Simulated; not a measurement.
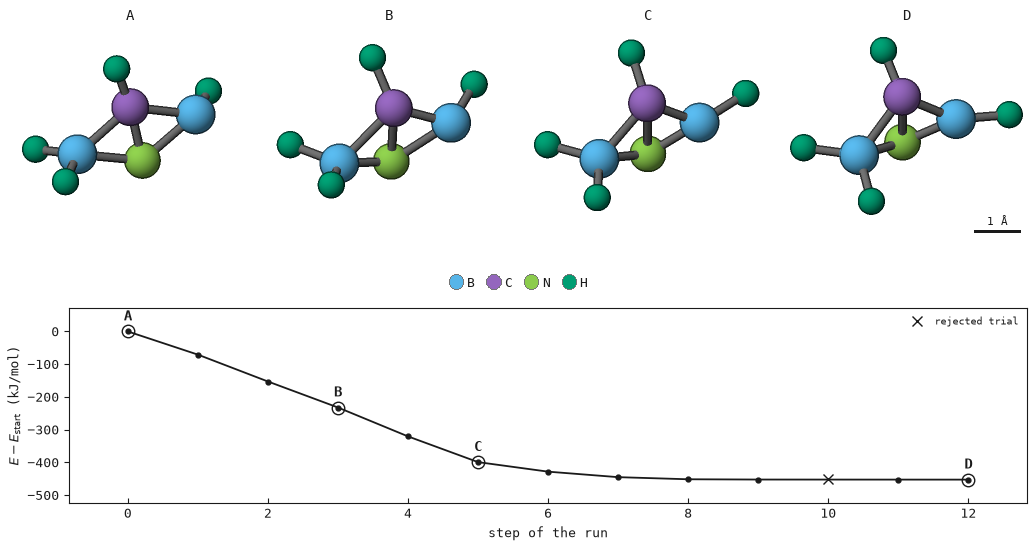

Frames of a relaxation of CH₄B₂N (charge −1), marked on the history of the run. The picture is a ball-and-stick view, seen from a free direction.



All numbers below come from RKS PBE-D4/def2-SVPD.

The input:
```yaml
crystal:
  periodic: [false, false, false]
  atoms:
    - {symbol: B, position_ang: [-0.186830, 1.281863, -0.544085]}
    - {symbol: C, position_ang: [0.171941, 0.294731, 0.608429]}
    - {symbol: B, position_ang: [0.197224, -1.264120, 0.580688]}
    - {symbol: N, position_ang: [-0.154998, -0.264886, -0.546670]}
    - {symbol: H, position_ang: [-1.279561, 1.826991, -0.555330]}
    - {symbol: H, position_ang: [0.559696, 0.615877, 1.541227]}
    - {symbol: H, position_ang: [-0.718395, -1.893004, 1.088123]}
    - {symbol: H, position_ang: [1.265838, -1.850515, 0.506008]}
basis:
  gaussian: {orbitals: def2-SVPD}
total_charge: -1
hamiltonian: {xc: pbe, dispersion: d4}
relax: {f_tol: 0.03, max_steps: 250}
```

Launched with:
```bash
dft run in.yaml --threads 2 --pin off --events-out ev --progress --plain --max-ram 4352MiB
```

> What happens along the run?

Over 11 accepted moves (12 points after the start) the energy falls by 452.5 kJ/mol. Largest force component: 4.7 eV/Å at the start, 0.02 eV/Å at the end. The line search rejected the trial step at point 10 of the run, counted from 0. The atom that moves furthest after the best rigid fit is H5 (1.02 Å). Largest moves by element: H 1.02 Å, N 0.83 Å, B 0.38 Å, C 0.32 Å. Among the contacts that change: C2–N4 1.325 → 1.697 Å, B1–N4 1.547 → 1.394 Å, C2–H6 1.060 → 1.116 Å, C2–B3 1.559 → 1.602 Å. Among the angles between lasting bonds that change: N4–C2–H6 170.3° → 114.1°, C2–B1–H5 119.7° → 149.5°, B1–C2–B3 128.6° → 98.8°. From step 0 to 3: H6 moves most (0.49 Å), energy −232.3 kJ/mol. From step 3 to 5: H5 moves most (0.38 Å), energy −166.8 kJ/mol. From step 5 to 12: H5 moves most (0.54 Å), energy −53.4 kJ/mol.

Time and hardware: the run behind this (8 atoms in its input) took 26 s of wall time on 2 threads of Arm Neoverse V2. The host was shared, so the time is rough. The program was a development build.
